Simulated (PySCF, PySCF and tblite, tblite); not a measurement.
# C4H5N: telling isomers apart by computed NMR, part 2 of 3

PySCF and tblite. Atoms count from 0. Earlier steps stand in the parts before.

## (11) Shieldings, isomer C, conformer 1: PBE0/pcSseg-1 in chloroform

Job settings and geometry (Å):

```
{"job": {"xc": "PBE0", "basis": "pcSseg-1", "solvent": "chloroform", "kind": "nmr", "pop": false}, "charge": 0, "multiplicity": 1}
N      2.702626    -0.479493     0.435085
C      1.650724    -0.362947    -0.001612
C      0.342695    -0.215133    -0.533569
C     -0.837183    -0.506727     0.361735
C     -0.526634     0.902625    -0.010374
H      0.269096    -0.476231    -1.582859
H     -0.630526    -0.826696     1.371962
H     -1.691883    -0.989720    -0.086930
H     -1.163543     1.408309    -0.720101
H     -0.106490     1.550668     0.744134
```

The program printed:

```text
coarse grid: 8512 points
cycle   1  E = -209.8024179599  dE =  7.437e-01  |g| = 3.898e-01  |ddm| = 2.855e+00
cycle   2  E = -209.7242639435  dE =  7.815e-02  |g| = 7.290e-01  |ddm| = 9.367e-01
cycle   3  E = -209.8374272859  dE = -1.132e-01  |g| = 8.930e-02  |ddm| = 5.808e-01
cycle   4  E = -209.8392070713  dE = -1.780e-03  |g| = 2.965e-02  |ddm| = 8.157e-02
cycle   5  E = -209.8394033503  dE = -1.963e-04  |g| = 7.080e-03  |ddm| = 2.692e-02
cycle   6  E = -209.8394154971  dE = -1.215e-05  |g| = 1.103e-03  |ddm| = 7.079e-03
cycle   7  E = -209.8394157813  dE = -2.842e-07  |g| = 2.282e-04  |ddm| = 1.249e-03
final grid: 82688 points
cycle   8  E = -209.8685566520  dE = -2.495e-05  |g| = 5.905e-03  |ddm| = 2.273e-02
cycle   9  E = -209.8685552206  dE =  1.431e-06  |g| = 6.475e-03  |ddm| = 9.985e-03
cycle  10  E = -209.8685655085  dE = -1.029e-05  |g| = 7.473e-04  |ddm| = 4.975e-03
cycle  11  E = -209.8685656098  dE = -1.013e-07  |g| = 3.509e-04  |ddm| = 8.344e-04
cycle  12  E = -209.8685656339  dE = -2.407e-08  |g| = 9.073e-05  |ddm| = 2.675e-04
cycle  13  E = -209.8685656358  dE = -1.879e-09  |g| = 1.361e-05  |ddm| = 7.425e-05
cycle  14  E = -209.8685656358  dE = -3.541e-11  |g| = 4.620e-06  |ddm| = 1.334e-05
converged SCF energy = -209.8685656358

GIAO shielding tensors (ppm)
atom      isotropic    diamagn.    paramagn.     s11        s22        s33       span
  0 N       -4.657     342.154    -346.811   -177.378   -154.633    318.039    495.417
  1 C       55.799     258.881    -203.082    -65.781    -59.809    292.988    358.768
  2 C      190.302     252.887     -62.585    162.937    172.755    235.215     72.278
  3 C      176.624     250.137     -73.513    146.162    176.126    207.584     61.422
  4 C      176.622     250.145     -73.523    146.156    176.124    207.586     61.429
  5 H       30.295      29.077       1.218     22.991     27.227     40.668     17.677
  6 H       30.624      30.128       0.496     25.347     27.298     39.225     13.878
  7 H       30.569      29.659       0.910     25.094     25.987     40.626     15.532
  8 H       30.569      29.659       0.910     25.095     25.987     40.626     15.532
  9 H       30.622      30.125       0.497     25.345     27.298     39.223     13.878
```

It took 10 s on 1 thread of Arm Neoverse N1, shared host.

Key values: HOMO -8.58 eV, LUMO 0.67 eV; dipole 5.16 D.

## (12) Single-point energy, isomer C, conformer 1: PBE0/def2-TZVP in chloroform

Changed since step 11:

```diff
@@ -1,2 +1,2 @@
-{"job": {"xc": "PBE0", "basis": "pcSseg-1", "solvent": "chloroform", "kind": "nmr", "pop": false}, "charge": 0, "multiplicity": 1}
+{"job": {"xc": "PBE0", "basis": "def2-TZVP", "solvent": "chloroform", "kind": "sp"}, "charge": 0, "multiplicity": 1}
 N      2.702626    -0.479493     0.435085
```

The program printed:

```text
coarse grid: 8512 points
cycle   1  E = -209.9424132332  dE =  7.345e-01  |g| = 4.074e-01  |ddm| = 2.457e+00
cycle   2  E = -209.8638441470  dE =  7.857e-02  |g| = 7.396e-01  |ddm| = 1.327e+00
cycle   3  E = -209.9789689030  dE = -1.151e-01  |g| = 1.052e-01  |ddm| = 9.013e-01
cycle   4  E = -209.9813356146  dE = -2.367e-03  |g| = 3.530e-02  |ddm| = 8.439e-02
cycle   5  E = -209.9816134123  dE = -2.778e-04  |g| = 8.234e-03  |ddm| = 3.036e-02
cycle   6  E = -209.9816295619  dE = -1.615e-05  |g| = 1.240e-03  |ddm| = 9.881e-03
cycle   7  E = -209.9816299276  dE = -3.657e-07  |g| = 2.860e-04  |ddm| = 1.876e-03
final grid: 82688 points
cycle   8  E = -209.9698807724  dE = -4.523e-05  |g| = 6.203e-03  |ddm| = 6.363e-02
cycle   9  E = -209.9698790995  dE =  1.673e-06  |g| = 6.685e-03  |ddm| = 1.145e-02
cycle  10  E = -209.9698898951  dE = -1.080e-05  |g| = 8.812e-04  |ddm| = 4.894e-03
cycle  11  E = -209.9698900211  dE = -1.260e-07  |g| = 4.863e-04  |ddm| = 1.424e-03
cycle  12  E = -209.9698900661  dE = -4.507e-08  |g| = 1.279e-04  |ddm| = 4.202e-04
cycle  13  E = -209.9698900699  dE = -3.723e-09  |g| = 1.820e-05  |ddm| = 9.741e-05
cycle  14  E = -209.9698900699  dE = -6.804e-11  |g| = 5.424e-06  |ddm| = 1.823e-05
converged SCF energy = -209.9698900699
```

Wall time 11 s (1 thread of Arm Neoverse N1, shared host).

This run: HOMO -8.54 eV, LUMO 0.64 eV; dipole 5.29 D.

## (13) Averages, isomer C: properties at PBE0/pcSseg-1 in chloroform

Job settings and geometry (Å):

```
{"job": {"study": "conf", "smiles": "N#CC1CC1", "search": {"seed": 9189, "n_embed": 45, "ff_keep": 10, "window": 2.5, "nmax": 6, "temps": [250, 298.15, 350], "t_ref": 298.15, "order": 0.001}, "level": {"nmr": {"xc": "PBE0", "basis": "pcSseg-1", "solvent": "chloroform"}, "sp": {"xc": "PBE0", "basis": "def2-TZVP", "solvent": "chloroform"}}, "kind": "conf"}, "charge": 0, "multiplicity": 1}
N      2.702626    -0.479493     0.435085
C      1.650724    -0.362947    -0.001612
C      0.342695    -0.215133    -0.533569
C     -0.837183    -0.506727     0.361735
C     -0.526634     0.902625    -0.010374
H      0.269096    -0.476231    -1.582859
H     -0.630526    -0.826696     1.371962
H     -1.691883    -0.989720    -0.086930
H     -1.163543     1.408309    -0.720101
H     -0.106490     1.550668     0.744134
```

The program printed:

```text
conformer  sym    E(xTB)   E(DFT)   G(298.15 K)  weight  dipole/D
    1     Cs      0.000    0.000    0.000   1.0000    5.293

mean shielding (ppm) by class
class atoms           250 K   298.15 K      350 K
  0 N  0             -4.657     -4.657     -4.657
  1 C  1             55.799     55.799     55.799
  2 C  2            190.302    190.302    190.302
  3 C  3,4          176.623    176.623    176.623
  4 H  5             30.295     30.295     30.295
  5 H  6,9           30.623     30.623     30.623
  6 H  7,8           30.569     30.569     30.569
```

The search (ETKDG and KDG, MMFF94s, GFN2-xTB) embedded 45 structures, kept 1 distinct ones after the force field and 1 after xTB; 1 was carried on (window 2.5 kcal/mol at the search's own energies). Energies: PBE0/def2-TZVP in chloroform with D3(BJ).

The conformers at 298 K:

```tsv
no.	group	mirror pair	ΔE xTB	ΔE DFT	ΔG	weight (%)	μ (D)	A, B, C (GHz)
1	Cs	no	0.00	0.00	0.00	100.0	5.29	16.00, 3.53, 3.34
```

Energies in kcal/mol. ΔG holds xTB vibrations and rotation, symmetry numbers and mirror pairs.

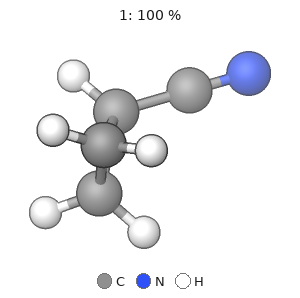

The one conformer.

Shifts against references run at the same level (1H TMS 31.70, 13C TMS 187.6, 15N NH3 269.8 ppm of shielding), by class of atoms, at 298 K:

```tsv
atoms	environment	average
C1	nitrile carbon	131.8
C3, C4	three-membered-ring carbon	11.0
C2	three-membered-ring carbon	-2.7
H5	hydrogen on a three-membered-ring carbon	1.40
H7, H8	hydrogen on a three-membered-ring carbon	1.13
H6, H9	hydrogen on a three-membered-ring carbon	1.07
N0	nitrile nitrogen	274.5
```

Effective distances for nuclear Overhauser effects, ⟨r⁻⁶⟩^(−1/6) over all pairs of two classes (Å): H6···H7 2.02; H5···H7 2.52; H5···H6 3.11.

## (14) GFN2-xTB relaxation, isomer D, conformer 1

Job settings and geometry (Å):

```
{"job": {"xc": "GFN2-xTB", "basis": "xTB", "kind": "relax"}, "charge": 0, "multiplicity": 1}
C      2.297300    -0.137300    -0.282300
C      1.100900    -0.334600    -0.273200
C     -0.295600    -0.589000    -0.237000
C     -1.251500     0.590000    -0.146200
N     -1.046100    -0.316100     0.999200
H      3.334000     0.043200    -0.299300
H     -0.650200    -1.446700    -0.802300
H     -2.201800     0.509800    -0.633400
H     -0.849800     1.582200    -0.039000
H     -0.428300     0.103200     1.690900
```

The program printed:

```text
step      E/eV     max force
  0    -378.75847    1.750
  1    -378.73443    4.388
  2    -378.79684    1.186
  3    -378.80779    0.564
  4    -378.81426    0.177
  5    -378.81719    0.170
  6    -378.82093    0.196
  7    -378.82266    0.125
  8    -378.82421    0.091
  9    -378.82547    0.100
 10    -378.82620    0.079
 11    -378.82645    0.040
 12    -378.82658    0.035
 13    -378.82658    0.035
 14    -378.82663    0.034
 15    -378.82672    0.090
 16    -378.82678    0.051
 17    -378.82682    0.018
 18    -378.82687    0.026
 19    -378.82691    0.038
 20    -378.82694    0.026
 21    -378.82696    0.013
 22    -378.82698    0.024
 23    -378.82701    0.029
 24    -378.82704    0.023
 25    -378.82706    0.018
 26    -378.82708    0.018
 27    -378.82710    0.022
 28    -378.82713    0.021
 29    -378.82716    0.019
 30    -378.82719    0.014
 31    -378.82720    0.012
 32    -378.82721    0.010
 33    -378.82722    0.006
 34    -378.82722    0.007
 35    -378.82722    0.008
 36    -378.82723    0.005
 37    -378.82723    0.003
```

Relaxing gained 0.069 eV and moved the atoms by 0.04 Å on average (rms).

**GFN2-xTB relaxation, isomer D, conformer 2**

Job settings and geometry (Å):

```
{"job": {"xc": "GFN2-xTB", "basis": "xTB", "kind": "relax"}, "charge": 0, "multiplicity": 1}
C      2.012800    -0.626700    -1.234000
C      0.931500    -0.238100    -0.847800
C     -0.328400     0.208400    -0.366700
C     -0.520300     0.486700     1.093300
N     -1.125200    -0.688700     0.480600
H      2.944400    -0.972400    -1.581800
H     -0.906800     0.828300    -1.064600
H     -1.183000     1.278100     1.409500
H      0.308500     0.275600     1.778200
H     -2.124500    -0.546500     0.310600
```

The program printed:

```text
step      E/eV     max force
  0    -378.70674    1.769
  1    -378.66040    4.575
  2    -378.73428    0.396
  3    -378.73884    0.205
  4    -378.74453    0.190
  5    -378.75110    0.185
  6    -378.75358    0.163
  7    -378.75610    0.118
  8    -378.75739    0.096
  9    -378.75803    0.056
 10    -378.75826    0.040
 11    -378.75840    0.032
 12    -378.75840    0.032
 13    -378.75845    0.036
 14    -378.75851    0.093
 15    -378.75859    0.030
 16    -378.75863    0.027
 17    -378.75870    0.020
 18    -378.75874    0.023
 19    -378.75877    0.015
 20    -378.75879    0.011
 21    -378.75880    0.012
 22    -378.75882    0.016
 23    -378.75884    0.016
 24    -378.75885    0.011
 25    -378.75886    0.011
 26    -378.75888    0.013
 27    -378.75890    0.017
 28    -378.75892    0.019
 29    -378.75894    0.012
 30    -378.75896    0.011
 31    -378.75896    0.009
 32    -378.75897    0.007
 33    -378.75897    0.007
 34    -378.75898    0.007
 35    -378.75898    0.008
 36    -378.75898    0.004
 37    -378.75898    0.002
```

Gain 0.052 eV; displacement 0.04 Å root mean square.

## (15) Shieldings, isomer D, conformer 1: PBE0/pcSseg-1 in chloroform

Job settings and geometry (Å):

```
{"job": {"xc": "PBE0", "basis": "pcSseg-1", "solvent": "chloroform", "kind": "nmr", "pop": false}, "charge": 0, "multiplicity": 1}
C      2.282581    -0.119249    -0.280523
C      1.105631    -0.344041    -0.299812
C     -0.305472    -0.574793    -0.242872
C     -1.230935     0.584172    -0.129252
N     -1.041094    -0.313880     0.982277
H      3.316455     0.056271    -0.296689
H     -0.644143    -1.453063    -0.784004
H     -2.200234     0.520620    -0.605567
H     -0.807520     1.582107    -0.094788
H     -0.466387     0.066509     1.728702
```

The program printed:

```text
coarse grid: 8512 points
cycle   1  E = -209.7339079038  dE =  8.033e-01  |g| = 3.526e-01  |ddm| = 2.998e+00
cycle   2  E = -209.7410367812  dE = -7.129e-03  |g| = 3.189e-01  |ddm| = 7.234e-01
cycle   3  E = -209.7631050027  dE = -2.207e-02  |g| = 8.301e-02  |ddm| = 3.156e-01
cycle   4  E = -209.7643839190  dE = -1.279e-03  |g| = 3.592e-02  |ddm| = 7.690e-02
cycle   5  E = -209.7646786056  dE = -2.947e-04  |g| = 9.917e-03  |ddm| = 2.786e-02
cycle   6  E = -209.7646987674  dE = -2.016e-05  |g| = 3.047e-03  |ddm| = 9.764e-03
cycle   7  E = -209.7647009087  dE = -2.141e-06  |g| = 4.488e-04  |ddm| = 2.843e-03
final grid: 82688 points
cycle   8  E = -209.7940439439  dE = -2.706e-05  |g| = 5.621e-03  |ddm| = 3.648e-02
cycle   9  E = -209.7940427661  dE =  1.178e-06  |g| = 6.208e-03  |ddm| = 1.060e-02
cycle  10  E = -209.7940515848  dE = -8.819e-06  |g| = 1.048e-03  |ddm| = 5.375e-03
cycle  11  E = -209.7940518333  dE = -2.485e-07  |g| = 3.074e-04  |ddm| = 9.222e-04
cycle  12  E = -209.7940518530  dE = -1.967e-08  |g| = 1.210e-04  |ddm| = 2.666e-04
cycle  13  E = -209.7940518564  dE = -3.359e-09  |g| = 2.273e-05  |ddm| = 1.088e-04
cycle  14  E = -209.7940518565  dE = -9.413e-11  |g| = 7.793e-06  |ddm| = 2.161e-05
converged SCF energy = -209.7940518565

GIAO shielding tensors (ppm)
atom      isotropic    diamagn.    paramagn.     s11        s22        s33       span
  0 C      113.001     256.486    -143.485     37.637     43.286    258.080    220.443
  1 C       95.152     259.381    -164.229     -5.850     -3.496    294.801    300.651
  2 C      169.044     249.582     -80.538    129.396    161.386    216.350     86.954
  3 C      156.907     251.115     -94.208    123.443    149.392    197.887     74.444
  4 N      228.356     320.144     -91.788    140.398    254.600    290.070    149.672
  5 H       30.010      33.473      -3.463     24.561     24.777     40.692     16.131
  6 H       29.492      27.837       1.655     21.729     26.942     39.806     18.077
  7 H       29.857      29.077       0.780     23.925     25.865     39.781     15.856
  8 H       29.532      29.959      -0.427     24.427     27.358     36.811     12.383
  9 H       31.254      31.986      -0.732     25.174     26.076     42.512     17.339
```

It took 10 s on 1 thread of Arm Neoverse N1, shared host.

Key values: HOMO -7.08 eV, LUMO 0.76 eV; dipole 1.55 D.

## (16) Single-point energy, isomer D, conformer 1: PBE0/def2-TZVP in chloroform

Changed since step 15:

```diff
@@ -1,2 +1,2 @@
-{"job": {"xc": "PBE0", "basis": "pcSseg-1", "solvent": "chloroform", "kind": "nmr", "pop": false}, "charge": 0, "multiplicity": 1}
+{"job": {"xc": "PBE0", "basis": "def2-TZVP", "solvent": "chloroform", "kind": "sp"}, "charge": 0, "multiplicity": 1}
 C      2.282581    -0.119249    -0.280523
```

The program printed:

```text
coarse grid: 8512 points
cycle   1  E = -209.8746894999  dE =  7.922e-01  |g| = 3.735e-01  |ddm| = 2.787e+00
cycle   2  E = -209.8803600710  dE = -5.671e-03  |g| = 3.467e-01  |ddm| = 8.061e-01
cycle   3  E = -209.9070860194  dE = -2.673e-02  |g| = 8.015e-02  |ddm| = 3.885e-01
cycle   4  E = -209.9081122616  dE = -1.026e-03  |g| = 4.085e-02  |ddm| = 7.333e-02
cycle   5  E = -209.9084895199  dE = -3.773e-04  |g| = 1.086e-02  |ddm| = 2.870e-02
cycle   6  E = -209.9085135814  dE = -2.406e-05  |g| = 3.500e-03  |ddm| = 9.427e-03
cycle   7  E = -209.9085163842  dE = -2.803e-06  |g| = 4.924e-04  |ddm| = 3.600e-03
final grid: 82688 points
cycle   8  E = -209.8969256615  dE = -4.680e-05  |g| = 5.976e-03  |ddm| = 1.108e-01
cycle   9  E = -209.8969243878  dE =  1.274e-06  |g| = 6.437e-03  |ddm| = 1.195e-02
cycle  10  E = -209.8969337527  dE = -9.365e-06  |g| = 1.039e-03  |ddm| = 6.303e-03
cycle  11  E = -209.8969339767  dE = -2.240e-07  |g| = 3.784e-04  |ddm| = 9.583e-04
cycle  12  E = -209.8969340055  dE = -2.876e-08  |g| = 1.518e-04  |ddm| = 2.925e-04
cycle  13  E = -209.8969340108  dE = -5.368e-09  |g| = 3.069e-05  |ddm| = 1.102e-04
cycle  14  E = -209.8969340110  dE = -1.831e-10  |g| = 9.857e-06  |ddm| = 3.060e-05
converged SCF energy = -209.8969340110
```

Run time: 11 s. Hardware: 1 thread of Arm Neoverse N1, shared host.

This run: HOMO -7.09 eV, LUMO 0.67 eV; dipole 1.42 D.

## (17) Shieldings, isomer D, conformer 2: PBE0/pcSseg-1 in chloroform

Job settings and geometry (Å):

```
{"job": {"xc": "PBE0", "basis": "pcSseg-1", "solvent": "chloroform", "kind": "nmr", "pop": false}, "charge": 0, "multiplicity": 1}
C      1.991089    -0.632186    -1.232910
C      0.928152    -0.248472    -0.836782
C     -0.335261     0.225441    -0.355810
C     -0.533662     0.484461     1.095392
N     -1.109569    -0.679951     0.473952
H      2.918638    -0.970336    -1.586751
H     -0.857638     0.869094    -1.063265
H     -1.165640     1.314624     1.393657
H      0.284064     0.272448     1.771100
H     -2.111291    -0.630469     0.318889
```

The program printed:

```text
coarse grid: 8512 points
cycle   1  E = -209.7318110534  dE =  8.036e-01  |g| = 3.585e-01  |ddm| = 3.047e+00
cycle   2  E = -209.7387614635  dE = -6.950e-03  |g| = 3.274e-01  |ddm| = 7.599e-01
cycle   3  E = -209.7627329228  dE = -2.397e-02  |g| = 7.181e-02  |ddm| = 3.465e-01
cycle   4  E = -209.7635902183  dE = -8.573e-04  |g| = 3.432e-02  |ddm| = 7.025e-02
cycle   5  E = -209.7638513833  dE = -2.612e-04  |g| = 1.043e-02  |ddm| = 2.757e-02
cycle   6  E = -209.7638745580  dE = -2.317e-05  |g| = 3.034e-03  |ddm| = 9.683e-03
cycle   7  E = -209.7638766995  dE = -2.142e-06  |g| = 4.394e-04  |ddm| = 2.626e-03
final grid: 82688 points
cycle   8  E = -209.7930592696  dE = -2.429e-05  |g| = 5.909e-03  |ddm| = 4.460e-02
cycle   9  E = -209.7930572230  dE =  2.047e-06  |g| = 6.764e-03  |ddm| = 1.064e-02
cycle  10  E = -209.7930676013  dE = -1.038e-05  |g| = 1.135e-03  |ddm| = 5.624e-03
cycle  11  E = -209.7930678906  dE = -2.893e-07  |g| = 3.173e-04  |ddm| = 9.612e-04
cycle  12  E = -209.7930679121  dE = -2.155e-08  |g| = 1.172e-04  |ddm| = 2.775e-04
cycle  13  E = -209.7930679152  dE = -3.103e-09  |g| = 2.191e-05  |ddm| = 1.107e-04
cycle  14  E = -209.7930679153  dE = -8.896e-11  |g| = 7.578e-06  |ddm| = 2.098e-05
converged SCF energy = -209.7930679153

GIAO shielding tensors (ppm)
atom      isotropic    diamagn.    paramagn.     s11        s22        s33       span
  0 C      114.280     256.145    -141.865     37.963     42.576    262.300    224.337
  1 C       95.398     256.026    -160.628     -6.293     -2.260    294.746    301.039
  2 C      169.729     250.035     -80.306    129.174    161.530    218.482     89.308
  3 C      157.943     250.333     -92.390    124.748    152.260    196.821     72.072
  4 N      236.563     317.736     -81.173    153.954    256.756    298.978    145.024
  5 H       30.139      33.272      -3.132     24.504     24.805     41.109     16.604
  6 H       29.018      28.456       0.562     21.639     27.025     38.391     16.752
  7 H       29.418      29.385       0.033     24.275     25.709     38.269     13.994
  8 H       30.054      29.298       0.756     24.430     27.354     38.378     13.947
  9 H       30.977      30.399       0.578     23.393     24.759     44.778     21.385
```

Run time: 10 s. Hardware: 1 thread of Arm Neoverse N1, shared host.

This run: HOMO -7.32 eV, LUMO 0.79 eV; dipole 2.36 D.

## (18) Single-point energy, isomer D, conformer 2: PBE0/def2-TZVP in chloroform

Changed since step 17:

```diff
@@ -1,2 +1,2 @@
-{"job": {"xc": "PBE0", "basis": "pcSseg-1", "solvent": "chloroform", "kind": "nmr", "pop": false}, "charge": 0, "multiplicity": 1}
+{"job": {"xc": "PBE0", "basis": "def2-TZVP", "solvent": "chloroform", "kind": "sp"}, "charge": 0, "multiplicity": 1}
 C      1.991089    -0.632186    -1.232910
```

The program printed:

```text
coarse grid: 8512 points
cycle   1  E = -209.8721965006  dE =  7.932e-01  |g| = 3.803e-01  |ddm| = 2.839e+00
cycle   2  E = -209.8769515239  dE = -4.755e-03  |g| = 3.597e-01  |ddm| = 1.352e+00
cycle   3  E = -209.9064694951  dE = -2.952e-02  |g| = 7.045e-02  |ddm| = 7.716e-01
cycle   4  E = -209.9072016440  dE = -7.321e-04  |g| = 3.673e-02  |ddm| = 1.147e-01
cycle   5  E = -209.9074937670  dE = -2.921e-04  |g| = 1.063e-02  |ddm| = 3.007e-02
cycle   6  E = -209.9075169094  dE = -2.314e-05  |g| = 3.738e-03  |ddm| = 1.367e-02
cycle   7  E = -209.9075201749  dE = -3.265e-06  |g| = 4.564e-04  |ddm| = 6.251e-03
final grid: 82688 points
cycle   8  E = -209.8957908251  dE = -4.219e-05  |g| = 6.204e-03  |ddm| = 1.048e-01
cycle   9  E = -209.8957884197  dE =  2.405e-06  |g| = 7.029e-03  |ddm| = 2.467e-02
cycle  10  E = -209.8957994508  dE = -1.103e-05  |g| = 1.114e-03  |ddm| = 1.442e-02
cycle  11  E = -209.8957997062  dE = -2.554e-07  |g| = 3.861e-04  |ddm| = 1.540e-03
cycle  12  E = -209.8957997361  dE = -2.985e-08  |g| = 1.561e-04  |ddm| = 3.290e-04
cycle  13  E = -209.8957997418  dE = -5.666e-09  |g| = 2.848e-05  |ddm| = 1.569e-04
cycle  14  E = -209.8957997419  dE = -1.552e-10  |g| = 9.251e-06  |ddm| = 4.633e-05
converged SCF energy = -209.8957997419
```

Wall time 11 s (1 thread of Arm Neoverse N1, shared host).

In short: HOMO -7.34 eV, LUMO 0.69 eV; dipole 2.35 D.

(Part 2 of 3 ends here.)
